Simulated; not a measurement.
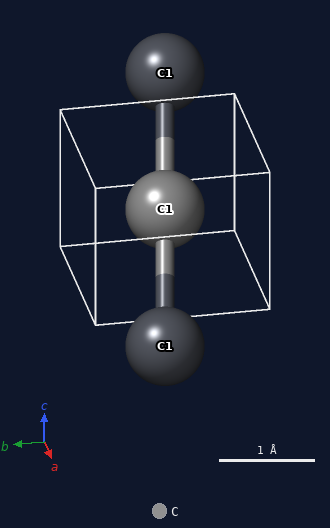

Figure 1. The input geometry (ball-and-stick view of the cell of the calculation, seen at an oblique angle; neighbours outside the cell are drawn fainter; atoms are numbered from 1 in the order of the input). An atom can appear more than once, as a periodic image. Near neighbours in the periodic cell (some may lie outside the picture): C has 2 C at 1.61 Å.

Run report: C, single-point calculation

System: C (P4/mmm, 1 atom in the cell).
Method: DFT, PBE, plane waves, PAW, no spin polarisation.

The structure was made by a generator, so it may or may not be a known phase. Figures and captions count atoms from 1; the log counts them from 0 in places.

## Input file
```yaml
crystal:
  lattice:
    - [1.873225177, 0.0, 0.0]
    - [0.0, 1.873225177, 0.0]
    - [0.0, 0.0, 1.614046191]
  atoms:
    - { symbol: C, position: [0.5, 0.5, 0.5] }
basis:
  ecutwfc: 420
kpoints:
  mp_grid: { grid: [28, 28, 34] }
hamiltonian:
  xc: pbe
scf:
  occupations: { method: gaussian, width: 0.1 }
  convergence: { dr2_threshold: 1.0e-06 }
output:
  forces: true
  eigenvalues: true
  stress: true
```

Hardware: 1 thread of Intel Xeon @ 2.50GHz (Skylake/Cascade Lake), 189 GiB of memory available, shared host.

Command:
```bash
dft run input.yaml --threads 1 --pin off --max-ram 2560MiB --backend cpu --events-out ev --progress --plain --runs-dir out
```

## What the program printed
```
Warning: scf.convergence.dr2_threshold = 1e-6 eV is looser than this run's default, which is 1e-7 eV or tighter. The error in the forces grows as the threshold's square root, so leave the key out unless less accurate forces are enough
Warning: output.stress: scf.convergence.dr2_threshold = 1e-6 eV is looser than the 1e-10 eV advised for a printed stress (1e-10 eV for each atom of the cell: 1). What an SCF threshold leaves in a stress goes as its square root, and in the free energy as the threshold itself, and one threshold admits the most on a small cell: of the crystals measured, under no hybrid functional and no lock of the moments, on runs that ended without the residual-converged pass, on stresses that held no estimate of that error, the worst erred by over 100 MPa in a component at 1e-7 eV an atom and by under 5 at 1e-10. Set scf.convergence.dr2_threshold to 1e-10 eV or tighter. The threshold is an SCF's pass mark: one that does not reach it within its budget of iterations ends unconverged, or closes short of it on a stop that the run arms, and scf.convergence.dr2_threshold's page says what that costs each kind of run
Engine: dft, x86_64-unknown-linux-gnu
Pseudopotentials: kind: paw
Pseudopotential: C, paw, valence charge 4, recommended cutoff 420 eV (normal), C.paw
Functional definition: PBE
  parameter kappa = 0.804
  parameter beta = 0.06672455060314922
  exchange = pbe_x(kappa = kappa, mu = beta*pi^2/3)
  correlation = pbe_c(beta = beta)
Crystal: 1 atoms, lattice volume = 5.664 Å³
Basis set: ecut = 420 eV, 105 PW (Γ), exchange–correlation on 30×30×24 points (8 copies of the dense FFT grid, shifted against one another)
Bands: 6, of which v1, the nominal top of the filled ones, is band 2 counted from 1 (1 counted from 0)
Symmetry: 16 space group operations
Space group: P4/mmm (ITA 123), of the structure as read, at distance tolerance 1.8e-5 Å
k-points: 2160 of 26656
Non-local potential: C, projectors of the file, l = 0: 2, l = 1: 2, l = 2: 1
PAW form: soft (Blöchl's): semilocal exchange-correlation on the pseudo side does not see the compensation charge
PAW one-centre angular grid: C, 110 points (default); XC on 64 Gauss nodes
Initial density: superposition of atomic densities (neutral atoms: chi_scale 0, normalization atom), corrected by the library's trained network
Initial wavefunctions: pseudopotential atomic-orbital guess
Functional: x = pbe(κ = 0.804, μ = 0.2195149727645171), c = pbe(β = 0.06672455060314922)
SCF iter   1: F=—  HF=-248.175453 eV  |F-HF|=—  |Δ(HF+E_count)|=         —  Δρ=1.42e-2  dr2=4.06e-3  ethr=1.77e-3  ⟨swp⟩=5.0  Hψ=102149  notcnv=0
preconditioner: auto → none  [metal: Δε(μ)=0.014 eV  Ē_g=25.466 eV  σ=0.100 eV  W_gap=0.08  n_scr=0 (ndim 8)  ℏωp=31.2 eV  f_vac=0.000  D(μ)=0.18/eV (n_scr^D=0)]
SCF iter   2: F=—  HF=-248.174696 eV  |F-HF|=—  |Δ(HF+E_count)|=   7.57e-4  Δρ=6.27e-3  dr2=7.02e-4  ethr=1.01e-4  ⟨swp⟩=1.0  Hψ=30240  notcnv=0
SCF iter   3: F=—  HF=-248.174669 eV  |F-HF|=—  |Δ(HF+E_count)|=   2.71e-5  Δρ=5.25e-4  dr2=3.33e-6  ethr=1.75e-5  ⟨swp⟩=1.8  Hψ=15761  notcnv=0
iter 4 did not close the SCF: its close was put off for the readings that it lacked (scf_convergence_deferred on its scf_iter line)
SCF iter   4: F=-248.174671 eV  HF=-248.174671 eV  |F-HF|=3.21e-8  |Δ(HF+E_count)|=   2.51e-6  Δρ=4.87e-5  dr2=6.77e-8  ethr=8.32e-8  ⟨swp⟩=1.8  Hψ=15447  notcnv=0
iter 5 did not close the SCF: its close was put off for the readings that it lacked (scf_convergence_deferred on its scf_iter line)
SCF iter   5: F=-248.174671 eV  HF=-248.174671 eV  |F-HF|=1.93e-9  |Δ(HF+E_count)|=   2.49e-8  Δρ=1.26e-5  dr2=4.46e-9  ethr=1.69e-9  ⟨swp⟩=1.3  Hψ=13699  notcnv=0
SCF iter   6: F=-248.174671 eV  HF=-248.174671 eV  |F-HF|=5.68e-13  |Δ(HF+E_count)|=   1.57e-9  Δρ=2.45e-7  dr2=1.09e-12  ethr=1.11e-10  ⟨swp⟩=1.3  Hψ=38625  notcnv=0
SCF 1 converged in 6 iterations: F = -248.174671 eV  dr2 = 1.09e-12
  greatest PAW one-centre occupation: 0.655 electrons in one spin orbital (limit 2), on the C atom at site 0 (counted from 0), in its partial waves of l = 0
```

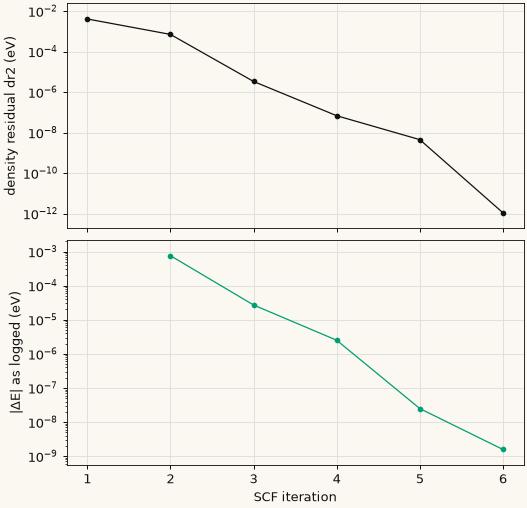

Figure 2. Convergence of the self-consistent field: density residual dr2 and size of the energy change against the SCF iteration. The residual falls at every step.

```
SCF converged after 6 iterations
Free energy (F): -248.174671 eV
Harris-Foulkes:  -248.174671 eV  (|F-HF|=5.68e-13)
Internal energy: -248.173739 eV  (E = F + TS)
E sigma→0 (E₀):  -248.174205 eV
Entropy (-TS):   -0.000932 eV (-0.932 meV/atom)
Fermi energy:    14.263579 eV
--- Per-component energies (eV) ---
  E_band       = 21.825537
  E_kinetic    = 87.386913
  E_local      = -40.984840  (includes V_loc(G=0)·N_el)
  E_nonlocal   = 26.843171
  E_hartree    = 6.745603
  E_xc         = -47.754850
  E_vxc        = -59.266155  (∫ρ·V_xc dr)
  E_paw        = -98.418570  (= ΣΔE_a)
  E_vpaw       = -5.644766  (= ΣTr[D̂ρ^β])
  E_aug_tail   = 0.000006  (compensation charges beyond the density's cutoff)
  E_ewald      = -181.991172
  E_smearing   = -0.000932  (= −TS)
  E_closure    = 0.000000  (closes the sum)
  Σ components = -248.174671   (vs F -248.174671, Δ=0.00e0)
--- Forces (eV/Å), atoms counted from 1 ---
  atom   1  C      0.00000000     0.00000000     0.00000000
  max |Σ_I F_I| component: 1.58e-30 eV/Å
--- Stress (GPa, compression-positive) ---
        0.007049       0.000000       0.000000
        0.000000       0.007049       0.000000
        0.000000       0.000000      -0.000110
  P = ⅓ Tr σ = 0.0047 GPa (0.047 kbar)
--- Band table (eV; the first three rows and the last of 2160) ---
  k-point 0: bands = ["-7.8002", "20.4934", "20.4934", "29.5023", "36.1815", "37.5051"]
  k-point 1: bands = ["-7.7602", "20.5281", "20.5281", "29.1280", "36.2295", "37.7184"]
  k-point 2: bands = ["-7.6404", "20.6317", "20.6317", "28.1318", "36.3733", "38.2387"]
  k-point 2159: bands = ["10.4292", "14.8433", "14.8433", "22.7704", "31.2139", "31.2139"]
```

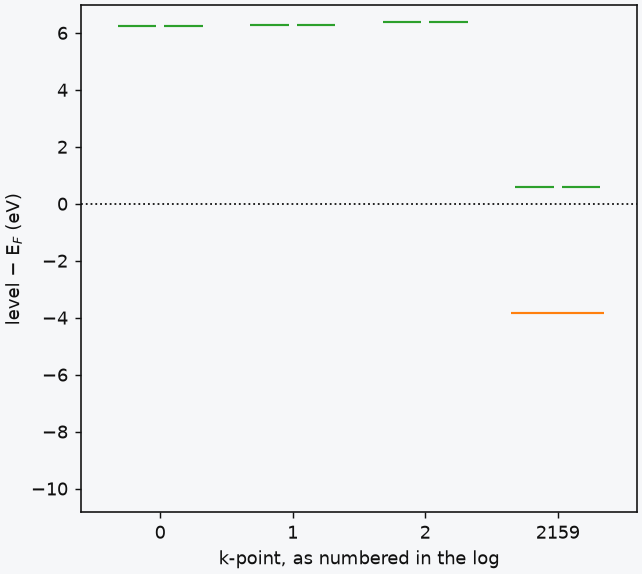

Figure 3. Kohn–Sham levels near the Fermi level (dotted) at the few k-points that the log prints; levels within 0.02 eV of each other stand side by side. The system is metallic on the full mesh.

## Summary

```json
{"quantity": "outcome", "value": "converged"}
{"quantity": "space group (tolerance 0.01 Å)", "value": "P4/mmm (123)"}
{"quantity": "electrons treated", "value": "4"}
{"quantity": "free energy", "value": "−248.1747 eV"}
{"quantity": "Fermi energy", "value": "14.264 eV"}
{"quantity": "gap on the k-point mesh", "value": "none (metallic)"}
{"quantity": "pressure", "value": "0.00 GPa"}
{"quantity": "largest force (length of the vector)", "value": "under 0.001 eV/Å"}
{"quantity": "wall time", "value": "17 s"}
{"quantity": "peak memory", "value": "0.43 GiB"}
```

Settings chosen away from the usual ones: scf.convergence.dr2_threshold set to 1e-06. The program warns: the SCF threshold is loose for the printed forces; the SCF threshold is looser than advised for the printed stress.
